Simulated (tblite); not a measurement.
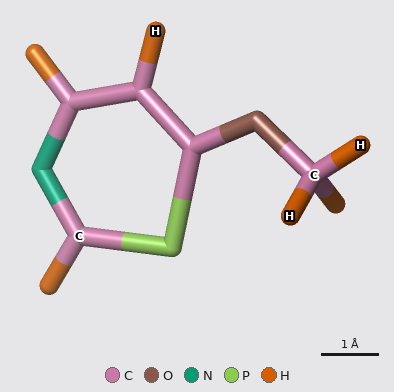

Starting structure of C₅H₆NOP. The picture is a stick view, seen from a free direction.

Level of theory: tblite, GFN2-xTB geometry optimisation, gas phase.

```xyz
14

C     2.6238    0.1911    0.3367
O     1.5639   -0.7347    0.0865
C     0.2932   -0.2138    0.0100
C    -0.6812   -1.1816   -0.2390
C    -2.0410   -0.9209   -0.3536
N    -2.6702    0.2807   -0.2909
C    -1.9833    1.4272   -0.0688
P    -0.1740    1.5683    0.1739
H     3.5592   -0.3700    0.3827
H     2.4833    0.6938    1.3070
H     2.6997    0.9134   -0.4832
H    -0.3606   -2.2284   -0.3177
H    -2.7269   -1.7483   -0.5357
H    -2.5866    2.3228   -0.0299
```

### Predict the outcome.

Over 29 geometry steps the energy falls by 0.410 eV. H14 moves most after the best rigid fit: 0.21 Å. By element the largest moves are H 0.21 Å, C 0.17 Å, P 0.12 Å, N 0.09 Å, O 0.04 Å. Some distances before and after: C3–P8 1.850 → 1.761 Å, C7–P8 1.831 → 1.745 Å, N6–C7 1.355 → 1.307 Å, C5–N6 1.358 → 1.324 Å. Among the angles between lasting bonds that change: O2–C3–P8 126.4° → 121.7°, N6–C7–P8 126.0° → 129.8°, P8–C7–H14 118.9° → 115.4°. The run took 0.19 s on 1 thread of Arm Neoverse V1, with other jobs on the host.

Step by step:

```tsv
step	E − E(0), eV
0	0.0000
1	-0.1954
2	-0.2792
3	-0.3166
4	-0.3387
5	-0.3597
6	-0.3743
7	-0.3826
8	-0.3871
9	-0.3899
10	-0.3918
11	-0.3934
12	-0.3951
13	-0.3970
14	-0.3990
15	-0.4008
16	-0.4028
17	-0.4051
18	-0.4074
19	-0.4089
20	-0.4096
21	-0.4099
22	-0.4101
23	-0.4102
24	-0.4103
25	-0.4104
26	-0.4104
27	-0.4105
28	-0.4105
29	-0.4105
```

The structure at the end:

```xyz
14

C     2.5452    0.2364    0.3338
O     1.5327   -0.7092    0.0940
C     0.2670   -0.2482   -0.0015
C    -0.7069   -1.2152   -0.2361
C    -2.0493   -0.9159   -0.3594
N    -2.5805    0.2935   -0.2747
C    -1.8360    1.3450   -0.0579
P    -0.1091    1.4640    0.1624
H     3.4793   -0.3204    0.3777
H     2.3788    0.7585    1.2825
H     2.5912    0.9767   -0.4726
H    -0.3736   -2.2391   -0.3215
H    -2.7606   -1.7114   -0.5412
H    -2.3789    2.2850   -0.0075
```

The end point in the same view:

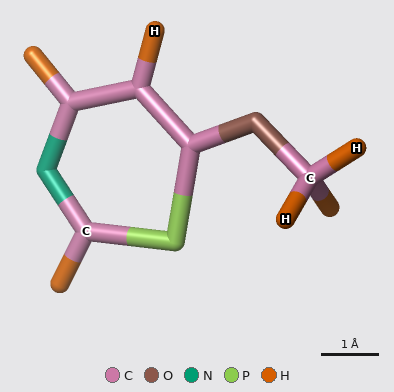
